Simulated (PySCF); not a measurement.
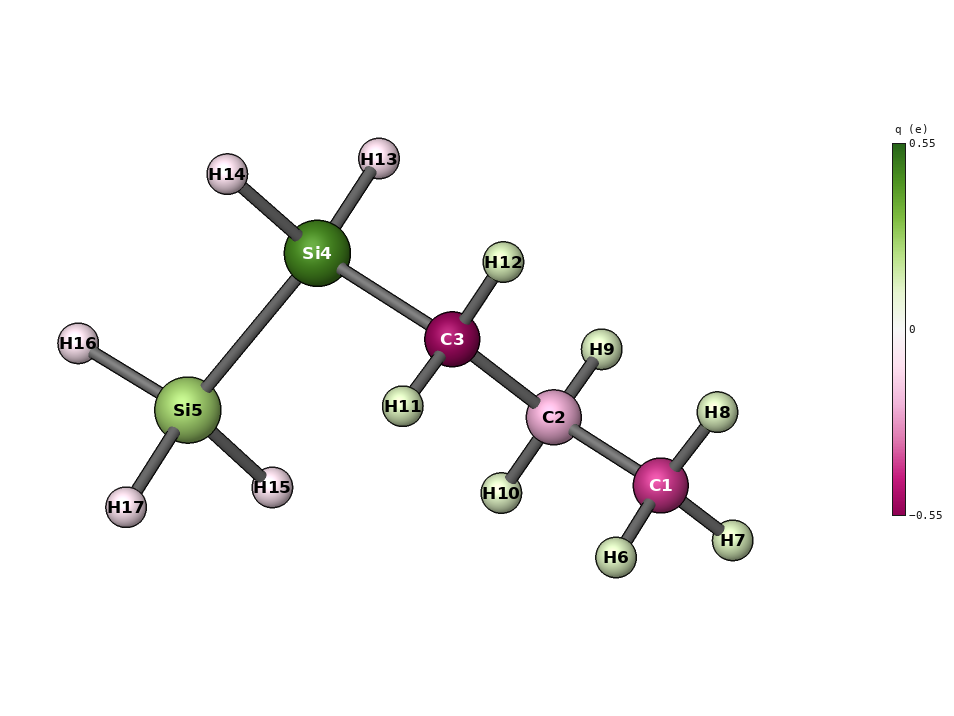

Atoms are coloured by their IAO charges. Computed geometry: PBE0-D3(BJ)/def2-SVP optimisation. No frequency run is at hand to confirm it as a minimum. Level of theory: PBE0/pcSseg-1, gas phase (PySCF 2.14.0).

> Which atom carries the highest charge (most positive or least negative)?

Si4 (0.46 e).

> And the lowest?

C3 (−0.52 e).

List the IAO charges.

| atom | value (e) |
| --- | --- |
| C1 | −0.41 |
| C2 | −0.23 |
| C3 | −0.52 |
| Si4 | 0.46 |
| Si5 | 0.25 |
| H6 | 0.13 |
| H7 | 0.14 |
| H8 | 0.13 |
| H9 | 0.13 |
| H10 | 0.13 |
| H11 | 0.14 |
| H12 | 0.14 |
| H13 | −0.11 |
| H14 | −0.10 |
| H15 | −0.10 |
| H16 | −0.09 |
| H17 | −0.10 |

Run time: the PBE0/pcSseg-1 NMR shielding run behind this (17 atoms in its input) took 17 s on one thread (processor not recorded).
